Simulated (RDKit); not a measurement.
Run report: C2H7BOSi, geometry relaxation

- system: C2H7BOSi, SMILES C=COB[SiH3]
- method: UFF (RDKit 2026.09.1)

The geometry comes from this level: GFN2-xTB.

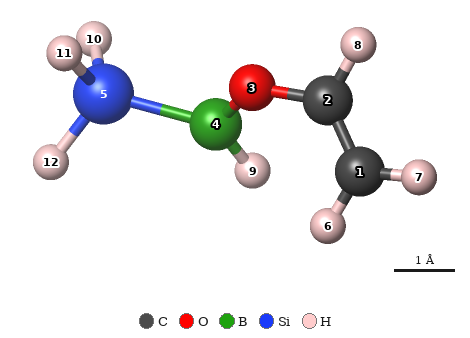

Fig. 1: The starting structure (ball-and-stick view, seen at a tilt; atoms are numbered from 1 in the order of the input). Bond lengths as drawn: B–H 1.19 Å, B–O 1.33 Å, B–Si 1.97 Å, C–C 1.32 Å, C–H 1.07 to 1.08 Å, C–O 1.36 Å and H–Si 1.47 Å.

### The input (ff.py)
```python
import json
import numpy as np
from rdkit import Chem
from rdkit.Chem import AllChem
from rdkit.Chem import rdDetermineBonds

mol = Chem.MolFromXYZFile("mol.xyz")
rdDetermineBonds.DetermineBonds(mol, charge=0)
print("perceived SMILES:", Chem.MolToSmiles(Chem.RemoveHs(mol)))
symbols = [a.GetSymbol() for a in mol.GetAtoms()]
start = mol.GetConformer().GetPositions().copy()

ff = AllChem.UFFGetMoleculeForceField(mol)
e0 = ff.CalcEnergy()
print(f"start   E = {e0:.5f} kcal/mol")
path, flag, n = [], 1, 0
while flag and n < 2000:
    flag = ff.Minimize(maxIts=20, forceTol=0.0001)
    n += 20
    path.append((n, ff.CalcEnergy(), mol.GetConformer().GetPositions().tolist()))
    print(f"{n:5d}   E = {path[-1][1]:.5f} kcal/mol")
print("converged" if flag == 0 else "iteration limit reached")
final = mol.GetConformer().GetPositions()
for a, p in zip(symbols, final):
    print(f"{a:<2} {p[0]:11.5f} {p[1]:11.5f} {p[2]:11.5f}")
print(f"energy gained {e0 - path[-1][1]:.4f} kcal/mol")
json.dump(dict(symbols=symbols, start=start.tolist(), start_energy=e0, energy=path[-1][1], final=final.tolist(), path=path, success=flag == 0), open("results.json", "w"))
```

### File mol.xyz
```
12

C     -0.835670     1.843690     1.462470
C     -0.939340     0.527010     1.451480
O     -0.229450    -0.304830     0.642950
B     -0.000910    -0.176630    -0.665910
Si     1.163520    -1.535780    -1.483620
H     -0.182150     2.360590     0.780950
H     -1.396230     2.437770     2.159430
H     -1.574040    -0.016830     2.141880
H     -0.527930     0.703490    -1.264830
H      0.418910    -2.551550    -2.246880
H      1.975690    -2.298330    -0.525940
H      2.127590    -0.988610    -2.451970
```

Launched with:
```bash
python ff.py
```

### The program's output
```
perceived SMILES: C=COB[SiH3]
start   E = 23.02599 kcal/mol
   20   E = 7.12626 kcal/mol
   40   E = 6.43869 kcal/mol
   60   E = 6.26866 kcal/mol
   80   E = 5.57413 kcal/mol
  100   E = 5.53429 kcal/mol
  120   E = 5.53059 kcal/mol
  140   E = 5.53053 kcal/mol
  160   E = 5.53052 kcal/mol
  180   E = 5.53052 kcal/mol
  200   E = 5.53051 kcal/mol
  220   E = 5.53051 kcal/mol
  240   E = 5.53050 kcal/mol
  260   E = 5.53049 kcal/mol
  280   E = 5.53047 kcal/mol
  300   E = 5.53046 kcal/mol
  320   E = 5.53044 kcal/mol
  340   E = 5.53042 kcal/mol
  360   E = 5.53039 kcal/mol
  380   E = 5.53036 kcal/mol
  400   E = 5.53032 kcal/mol
  420   E = 5.53026 kcal/mol
  440   E = 5.53019 kcal/mol
  460   E = 5.53013 kcal/mol
  480   E = 5.53007 kcal/mol
  500   E = 5.53001 kcal/mol
  520   E = 5.52995 kcal/mol
  540   E = 5.52988 kcal/mol
  560   E = 5.52975 kcal/mol
  580   E = 5.52959 kcal/mol
  600   E = 5.52944 kcal/mol
  620   E = 5.52935 kcal/mol
  640   E = 5.52926 kcal/mol
  660   E = 5.52918 kcal/mol
  680   E = 5.52910 kcal/mol
  700   E = 5.52904 kcal/mol
  720   E = 5.52899 kcal/mol
  740   E = 5.52893 kcal/mol
  760   E = 5.52889 kcal/mol
  780   E = 5.52886 kcal/mol
  800   E = 5.52882 kcal/mol
  820   E = 5.52878 kcal/mol
  840   E = 5.52876 kcal/mol
  860   E = 5.52875 kcal/mol
  880   E = 5.52875 kcal/mol
  900   E = 5.52874 kcal/mol
  920   E = 5.52874 kcal/mol
  940   E = 5.52874 kcal/mol
  960   E = 5.52873 kcal/mol
  980   E = 5.52873 kcal/mol
 1000   E = 5.52873 kcal/mol
 1020   E = 5.52873 kcal/mol
 1040   E = 5.52873 kcal/mol
 1060   E = 5.52873 kcal/mol
 1080   E = 5.52873 kcal/mol
converged
C     -1.08705     1.79088     1.31756
C     -0.96580     0.48697     1.57720
O     -0.34396    -0.43736     0.72209
B      0.38641    -0.13375    -0.54536
Si     1.14173    -1.59018    -1.57795
H     -0.71680     2.24003     0.40890
H     -1.58423     2.43354     2.03255
H     -1.38064     0.11202     2.50386
H      0.55467     0.97028    -0.92537
H      0.06358    -2.49006    -2.01361
H      2.09684    -2.33534    -0.74458
H      1.83523    -1.04704    -2.75529
energy gained 17.4973 kcal/mol
```

### Trajectory as extended XYZ (Å, eV, eV/Å), 34 of the 54 frames kept, from step=20 to step=1080
```
12
Properties=species:S:1:pos:R:3 step=20 energy=0.30902
C    -0.9140    1.8136    1.3712
C    -0.9483    0.4983    1.5791
O    -0.2524   -0.4312    0.7896
B     0.1827   -0.1811   -0.6075
Si    1.1825   -1.5534   -1.5392
H    -0.3156    2.2524    0.5794
H    -1.4492    2.4783    2.0460
H    -1.5058    0.1448    2.4425
H    -0.2978    0.6957   -1.2602
H     0.2750   -2.4770   -2.2709
H     1.9904   -2.3346   -0.6131
H     2.0525   -0.9059   -2.5171
12
Properties=species:S:1:pos:R:3 step=60 energy=0.27183
C    -1.0416    1.8008    1.3535
C    -0.9529    0.4939    1.5800
O    -0.2710   -0.4235    0.7609
B     0.3565   -0.1378   -0.5611
Si    1.1521   -1.5958   -1.5576
H    -0.5738    2.2849    0.4953
H    -1.5863    2.4311    2.0431
H    -1.4282    0.0944    2.4702
H     0.2715    0.9235   -1.1106
H     0.0929   -2.4646   -2.1036
H     2.0612   -2.3648   -0.6813
H     1.9197   -1.0419   -2.6887
12
Properties=species:S:1:pos:R:3 step=80 energy=0.24172
C    -1.0400    1.7976    1.3458
C    -0.9875    0.4830    1.5647
O    -0.3805   -0.4438    0.7019
B     0.3215   -0.1427   -0.5834
Si    1.1506   -1.5887   -1.5694
H    -0.6068    2.2638    0.4742
H    -1.5349    2.4353    2.0651
H    -1.4459    0.1012    2.4668
H     0.4355    0.9583   -1.0091
H     0.1160   -2.5421   -1.9927
H     2.1307   -2.2742   -0.7137
H     1.8412   -1.0476   -2.7504
12
Properties=species:S:1:pos:R:3 step=120 energy=0.23983
C    -1.0472    1.7984    1.3427
C    -0.9941    0.4823    1.5608
O    -0.3635   -0.4393    0.7091
B     0.3572   -0.1374   -0.5644
Si    1.1517   -1.5903   -1.5722
H    -0.6013    2.2640    0.4773
H    -1.5556    2.4370    2.0535
H    -1.4685    0.0954    2.4535
H     0.4661    0.9599   -0.9829
H     0.1022   -2.5420   -1.9655
H     2.1488   -2.2760   -0.7370
H     1.8043   -1.0520   -2.7750
12
Properties=species:S:1:pos:R:3 step=140 energy=0.23983
C    -1.0475    1.7984    1.3425
C    -0.9941    0.4823    1.5608
O    -0.3630   -0.4392    0.7094
B     0.3582   -0.1372   -0.5639
Si    1.1516   -1.5903   -1.5723
H    -0.6015    2.2640    0.4774
H    -1.5563    2.4368    2.0531
H    -1.4689    0.0955    2.4532
H     0.4674    0.9602   -0.9820
H     0.1019   -2.5421   -1.9651
H     2.1490   -2.2761   -0.7375
H     1.8032   -1.0522   -2.7756
12
Properties=species:S:1:pos:R:3 step=180 energy=0.23983
C    -1.0483    1.7982    1.3420
C    -0.9936    0.4824    1.5612
O    -0.3626   -0.4392    0.7096
B     0.3586   -0.1372   -0.5636
Si    1.1513   -1.5904   -1.5724
H    -0.6039    2.2637    0.4760
H    -1.5568    2.4367    2.0528
H    -1.4670    0.0958    2.4543
H     0.4692    0.9604   -0.9810
H     0.1011   -2.5412   -1.9662
H     2.1479   -2.2772   -0.7376
H     1.8040   -1.0521   -2.7751
12
Properties=species:S:1:pos:R:3 step=220 energy=0.23983
C    -1.0491    1.7981    1.3415
C    -0.9930    0.4825    1.5615
O    -0.3623   -0.4391    0.7098
B     0.3591   -0.1371   -0.5633
Si    1.1511   -1.5904   -1.5726
H    -0.6061    2.2633    0.4747
H    -1.5574    2.4366    2.0524
H    -1.4653    0.0960    2.4553
H     0.4710    0.9606   -0.9799
H     0.1004   -2.5402   -1.9670
H     2.1469   -2.2783   -0.7377
H     1.8046   -1.0520   -2.7747
12
Properties=species:S:1:pos:R:3 step=240 energy=0.23983
C    -1.0497    1.7980    1.3412
C    -0.9928    0.4825    1.5616
O    -0.3618   -0.4390    0.7101
B     0.3601   -0.1370   -0.5627
Si    1.1510   -1.5904   -1.5726
H    -0.6074    2.2631    0.4739
H    -1.5582    2.4366    2.0518
H    -1.4647    0.0961    2.4558
H     0.4728    0.9608   -0.9788
H     0.0997   -2.5395   -1.9672
H     2.1467   -2.2792   -0.7382
H     1.8041   -1.0521   -2.7750
12
Properties=species:S:1:pos:R:3 step=280 energy=0.23982
C    -1.0508    1.7978    1.3405
C    -0.9919    0.4827    1.5621
O    -0.3613   -0.4390    0.7104
B     0.3609   -0.1369   -0.5622
Si    1.1508   -1.5904   -1.5728
H    -0.6107    2.2626    0.4719
H    -1.5589    2.4364    2.0515
H    -1.4621    0.0965    2.4573
H     0.4751    0.9612   -0.9773
H     0.0985   -2.5380   -1.9685
H     2.1453   -2.2811   -0.7384
H     1.8052   -1.0520   -2.7744
12
Properties=species:S:1:pos:R:3 step=300 energy=0.23982
C    -1.0514    1.7978    1.3402
C    -0.9914    0.4827    1.5625
O    -0.3613   -0.4390    0.7104
B     0.3607   -0.1368   -0.5623
Si    1.1506   -1.5905   -1.5729
H    -0.6130    2.2623    0.4707
H    -1.5588    2.4365    2.0514
H    -1.4603    0.0968    2.4583
H     0.4760    0.9614   -0.9768
H     0.0982   -2.5374   -1.9699
H     2.1441   -2.2819   -0.7381
H     1.8066   -1.0518   -2.7735
12
Properties=species:S:1:pos:R:3 step=340 energy=0.23982
C    -1.0530    1.7975    1.3391
C    -0.9903    0.4829    1.5631
O    -0.3607   -0.4389    0.7107
B     0.3619   -0.1368   -0.5616
Si    1.1501   -1.5905   -1.5732
H    -0.6181    2.2616    0.4676
H    -1.5597    2.4363    2.0509
H    -1.4564    0.0974    2.4606
H     0.4799    0.9617   -0.9744
H     0.0966   -2.5355   -1.9722
H     2.1418   -2.2842   -0.7381
H     1.8079   -1.0515   -2.7726
12
Properties=species:S:1:pos:R:3 step=380 energy=0.23982
C    -1.0549    1.7973    1.3381
C    -0.9890    0.4831    1.5638
O    -0.3599   -0.4389    0.7114
B     0.3633   -0.1366   -0.5607
Si    1.1498   -1.5905   -1.5736
H    -0.6233    2.2607    0.4645
H    -1.5613    2.4362    2.0500
H    -1.4526    0.0980    2.4629
H     0.4842    0.9622   -0.9717
H     0.0948   -2.5332   -1.9740
H     2.1395   -2.2871   -0.7387
H     1.8094   -1.0514   -2.7721
12
Properties=species:S:1:pos:R:3 step=400 energy=0.23982
C    -1.0556    1.7972    1.3376
C    -0.9885    0.4832    1.5642
O    -0.3590   -0.4387    0.7118
B     0.3641   -0.1365   -0.5603
Si    1.1497   -1.5906   -1.5734
H    -0.6247    2.2605    0.4637
H    -1.5623    2.4360    2.0493
H    -1.4514    0.0982    2.4635
H     0.4855    0.9625   -0.9710
H     0.0939   -2.5320   -1.9746
H     2.1391   -2.2883   -0.7390
H     1.8094   -1.0514   -2.7718
12
Properties=species:S:1:pos:R:3 step=440 energy=0.23981
C    -1.0585    1.7967    1.3359
C    -0.9865    0.4835    1.5654
O    -0.3576   -0.4384    0.7127
B     0.3662   -0.1362   -0.5589
Si    1.1489   -1.5907   -1.5738
H    -0.6331    2.2590    0.4588
H    -1.5644    2.4357    2.0479
H    -1.4451    0.0992    2.4672
H     0.4918    0.9633   -0.9671
H     0.0910   -2.5284   -1.9782
H     2.1354   -2.2927   -0.7395
H     1.8118   -1.0511   -2.7704
12
Properties=species:S:1:pos:R:3 step=460 energy=0.23981
C    -1.0600    1.7963    1.3348
C    -0.9856    0.4835    1.5659
O    -0.3576   -0.4386    0.7127
B     0.3670   -0.1361   -0.5584
Si    1.1485   -1.5906   -1.5742
H    -0.6381    2.2579    0.4557
H    -1.5645    2.4358    2.0475
H    -1.4415    0.0999    2.4694
H     0.4957    0.9637   -0.9644
H     0.0899   -2.5269   -1.9800
H     2.1331   -2.2945   -0.7393
H     1.8131   -1.0506   -2.7698
12
Properties=species:S:1:pos:R:3 step=500 energy=0.23980
C    -1.0621    1.7960    1.3335
C    -0.9841    0.4839    1.5667
O    -0.3569   -0.4386    0.7133
B     0.3685   -0.1361   -0.5574
Si    1.1480   -1.5906   -1.5746
H    -0.6444    2.2568    0.4519
H    -1.5660    2.4356    2.0465
H    -1.4367    0.1007    2.4722
H     0.5008    0.9642   -0.9612
H     0.0877   -2.5242   -1.9824
H     2.1304   -2.2974   -0.7399
H     1.8149   -1.0503   -2.7686
12
Properties=species:S:1:pos:R:3 step=540 energy=0.23980
C    -1.0651    1.7954    1.3316
C    -0.9818    0.4842    1.5682
O    -0.3551   -0.4384    0.7145
B     0.3706   -0.1356   -0.5560
Si    1.1473   -1.5903   -1.5750
H    -0.6532    2.2550    0.4465
H    -1.5689    2.4352    2.0445
H    -1.4296    0.1020    2.4765
H     0.5074    0.9653   -0.9567
H     0.0848   -2.5199   -1.9862
H     2.1259   -2.3027   -0.7409
H     1.8176   -1.0502   -2.7670
12
Properties=species:S:1:pos:R:3 step=560 energy=0.23979
C    -1.0661    1.7954    1.3311
C    -0.9810    0.4844    1.5685
O    -0.3542   -0.4382    0.7150
B     0.3715   -0.1355   -0.5555
Si    1.1470   -1.5906   -1.5750
H    -0.6558    2.2547    0.4452
H    -1.5697    2.4352    2.0443
H    -1.4278    0.1022    2.4772
H     0.5091    0.9654   -0.9560
H     0.0838   -2.5187   -1.9876
H     2.1252   -2.3041   -0.7408
H     1.8181   -1.0501   -2.7664
12
Properties=species:S:1:pos:R:3 step=600 energy=0.23978
C    -1.0709    1.7943    1.3280
C    -0.9775    0.4849    1.5705
O    -0.3516   -0.4380    0.7166
B     0.3750   -0.1351   -0.5533
Si    1.1458   -1.5906   -1.5756
H    -0.6695    2.2516    0.4369
H    -1.5731    2.4346    2.0415
H    -1.4172    0.1042    2.4833
H     0.5194    0.9665   -0.9493
H     0.0788   -2.5120   -1.9935
H     2.1188   -2.3112   -0.7413
H     1.8219   -1.0493   -2.7638
12
Properties=species:S:1:pos:R:3 step=640 energy=0.23977
C    -1.0737    1.7938    1.3262
C    -0.9755    0.4852    1.5717
O    -0.3502   -0.4378    0.7176
B     0.3770   -0.1348   -0.5519
Si    1.1451   -1.5905   -1.5760
H    -0.6777    2.2498    0.4320
H    -1.5752    2.4344    2.0400
H    -1.4108    0.1055    2.4870
H     0.5255    0.9672   -0.9452
H     0.0762   -2.5082   -1.9970
H     2.1149   -2.3157   -0.7420
H     1.8243   -1.0490   -2.7624
12
Properties=species:S:1:pos:R:3 step=660 energy=0.23977
C    -1.0755    1.7934    1.3250
C    -0.9744    0.4855    1.5723
O    -0.3507   -0.4380    0.7174
B     0.3778   -0.1348   -0.5512
Si    1.1446   -1.5905   -1.5764
H    -0.6839    2.2483    0.4284
H    -1.5753    2.4346    2.0396
H    -1.4065    0.1064    2.4893
H     0.5308    0.9677   -0.9416
H     0.0749   -2.5065   -1.9990
H     2.1128   -2.3176   -0.7422
H     1.8255   -1.0485   -2.7616
12
Properties=species:S:1:pos:R:3 step=700 energy=0.23976
C    -1.0778    1.7931    1.3237
C    -0.9728    0.4858    1.5732
O    -0.3493   -0.4378    0.7184
B     0.3795   -0.1346   -0.5501
Si    1.1440   -1.5904   -1.5767
H    -0.6902    2.2471    0.4248
H    -1.5772    2.4344    2.0384
H    -1.4016    0.1073    2.4921
H     0.5354    0.9681   -0.9388
H     0.0728   -2.5035   -2.0018
H     2.1097   -2.3212   -0.7428
H     1.8274   -1.0482   -2.7603
12
Properties=species:S:1:pos:R:3 step=720 energy=0.23976
C    -1.0785    1.7928    1.3232
C    -0.9721    0.4858    1.5737
O    -0.3481   -0.4377    0.7192
B     0.3803   -0.1345   -0.5496
Si    1.1440   -1.5903   -1.5768
H    -0.6915    2.2465    0.4239
H    -1.5783    2.4341    2.0375
H    -1.4003    0.1078    2.4930
H     0.5358    0.9683   -0.9382
H     0.0719   -2.5019   -2.0028
H     2.1085   -2.3226   -0.7429
H     1.8282   -1.0484   -2.7601
12
Properties=species:S:1:pos:R:3 step=760 energy=0.23976
C    -1.0805    1.7924    1.3218
C    -0.9706    0.4861    1.5745
O    -0.3470   -0.4376    0.7199
B     0.3818   -0.1343   -0.5486
Si    1.1435   -1.5903   -1.5771
H    -0.6975    2.2451    0.4203
H    -1.5798    2.4340    2.0363
H    -1.3957    0.1087    2.4956
H     0.5403    0.9689   -0.9352
H     0.0699   -2.4992   -2.0054
H     2.1057   -2.3257   -0.7433
H     1.8299   -1.0481   -2.7590
12
Properties=species:S:1:pos:R:3 step=800 energy=0.23975
C    -1.0824    1.7919    1.3206
C    -0.9692    0.4863    1.5753
O    -0.3463   -0.4375    0.7205
B     0.3831   -0.1341   -0.5476
Si    1.1429   -1.5903   -1.5773
H    -0.7033    2.2436    0.4170
H    -1.5810    2.4339    2.0352
H    -1.3912    0.1097    2.4980
H     0.5446    0.9693   -0.9323
H     0.0681   -2.4965   -2.0078
H     2.1032   -2.3285   -0.7437
H     1.8314   -1.0478   -2.7579
12
Properties=species:S:1:pos:R:3 step=820 energy=0.23975
C    -1.0844    1.7915    1.3192
C    -0.9677    0.4866    1.5760
O    -0.3455   -0.4375    0.7210
B     0.3845   -0.1341   -0.5467
Si    1.1424   -1.5904   -1.5777
H    -0.7093    2.2422    0.4133
H    -1.5823    2.4337    2.0342
H    -1.3864    0.1107    2.5005
H     0.5494    0.9696   -0.9293
H     0.0660   -2.4938   -2.0102
H     2.1004   -2.3313   -0.7440
H     1.8330   -1.0472   -2.7565
12
Properties=species:S:1:pos:R:3 step=860 energy=0.23975
C    -1.0852    1.7913    1.3188
C    -0.9671    0.4867    1.5764
O    -0.3449   -0.4375    0.7214
B     0.3851   -0.1339   -0.5463
Si    1.1421   -1.5903   -1.5776
H    -0.7115    2.2415    0.4120
H    -1.5829    2.4337    2.0337
H    -1.3848    0.1110    2.5015
H     0.5508    0.9698   -0.9281
H     0.0652   -2.4926   -2.0114
H     2.0995   -2.3325   -0.7442
H     1.8337   -1.0473   -2.7562
12
Properties=species:S:1:pos:R:3 step=880 energy=0.23975
C    -1.0854    1.7912    1.3186
C    -0.9670    0.4867    1.5765
O    -0.3448   -0.4375    0.7215
B     0.3853   -0.1339   -0.5462
Si    1.1421   -1.5902   -1.5777
H    -0.7120    2.2413    0.4117
H    -1.5831    2.4337    2.0335
H    -1.3843    0.1112    2.5018
H     0.5511    0.9699   -0.9277
H     0.0651   -2.4923   -2.0116
H     2.0990   -2.3329   -0.7442
H     1.8339   -1.0473   -2.7562
12
Properties=species:S:1:pos:R:3 step=920 energy=0.23975
C    -1.0861    1.7911    1.3182
C    -0.9664    0.4868    1.5768
O    -0.3444   -0.4374    0.7218
B     0.3858   -0.1338   -0.5458
Si    1.1420   -1.5902   -1.5778
H    -0.7140    2.2408    0.4105
H    -1.5836    2.4336    2.0331
H    -1.3828    0.1115    2.5027
H     0.5526    0.9701   -0.9268
H     0.0644   -2.4914   -2.0124
H     2.0981   -2.3340   -0.7444
H     1.8345   -1.0472   -2.7558
12
Properties=species:S:1:pos:R:3 step=960 energy=0.23975
C    -1.0864    1.7910    1.3180
C    -0.9663    0.4869    1.5769
O    -0.3443   -0.4374    0.7219
B     0.3860   -0.1338   -0.5457
Si    1.1419   -1.5902   -1.5779
H    -0.7149    2.2405    0.4100
H    -1.5838    2.4336    2.0329
H    -1.3821    0.1117    2.5030
H     0.5533    0.9701   -0.9263
H     0.0642   -2.4910   -2.0128
H     2.0977   -2.3344   -0.7444
H     1.8347   -1.0471   -2.7557
12
Properties=species:S:1:pos:R:3 step=980 energy=0.23975
C    -1.0866    1.7910    1.3179
C    -0.9662    0.4869    1.5770
O    -0.3443   -0.4374    0.7219
B     0.3861   -0.1338   -0.5456
Si    1.1419   -1.5902   -1.5779
H    -0.7155    2.2404    0.4097
H    -1.5838    2.4336    2.0329
H    -1.3817    0.1118    2.5033
H     0.5537    0.9702   -0.9260
H     0.0641   -2.4908   -2.0130
H     2.0976   -2.3346   -0.7445
H     1.8348   -1.0471   -2.7556
12
Properties=species:S:1:pos:R:3 step=1020 energy=0.23975
C    -1.0868    1.7909    1.3177
C    -0.9660    0.4869    1.5771
O    -0.3441   -0.4374    0.7220
B     0.3862   -0.1338   -0.5455
Si    1.1418   -1.5902   -1.5779
H    -0.7160    2.2402    0.4094
H    -1.5840    2.4336    2.0327
H    -1.3813    0.1119    2.5035
H     0.5541    0.9702   -0.9258
H     0.0638   -2.4905   -2.0132
H     2.0972   -2.3349   -0.7445
H     1.8350   -1.0471   -2.7554
12
Properties=species:S:1:pos:R:3 step=1040 energy=0.23975
C    -1.0868    1.7909    1.3177
C    -0.9660    0.4869    1.5771
O    -0.3441   -0.4374    0.7220
B     0.3862   -0.1338   -0.5455
Si    1.1418   -1.5902   -1.5779
H    -0.7161    2.2402    0.4093
H    -1.5841    2.4336    2.0327
H    -1.3812    0.1119    2.5036
H     0.5542    0.9702   -0.9257
H     0.0638   -2.4904   -2.0133
H     2.0972   -2.3350   -0.7446
H     1.8351   -1.0471   -2.7554
12
Properties=species:S:1:pos:R:3 step=1080 energy=0.23975
C    -1.0871    1.7909    1.3176
C    -0.9658    0.4870    1.5772
O    -0.3440   -0.4374    0.7221
B     0.3864   -0.1338   -0.5454
Si    1.1417   -1.5902   -1.5779
H    -0.7168    2.2400    0.4089
H    -1.5842    2.4335    2.0326
H    -1.3806    0.1120    2.5039
H     0.5547    0.9703   -0.9254
H     0.0636   -2.4901   -2.0136
H     2.0968   -2.3353   -0.7446
H     1.8352   -1.0470   -2.7553
```

### Key numbers

- outcome: converged
- total energy: 0.008811 hartree
- hardware: 1 thread of Intel Xeon (Sapphire Rapids), 64 GiB of memory available, shared host
- peak memory: 0.074 GiB

Time and hardware: the RDKit run behind this (12 atoms in its input) took 0.2 s of wall time on one thread of Intel Xeon Platinum 8488C (Sapphire Rapids). The machine was shared with other jobs, which can slow a run.
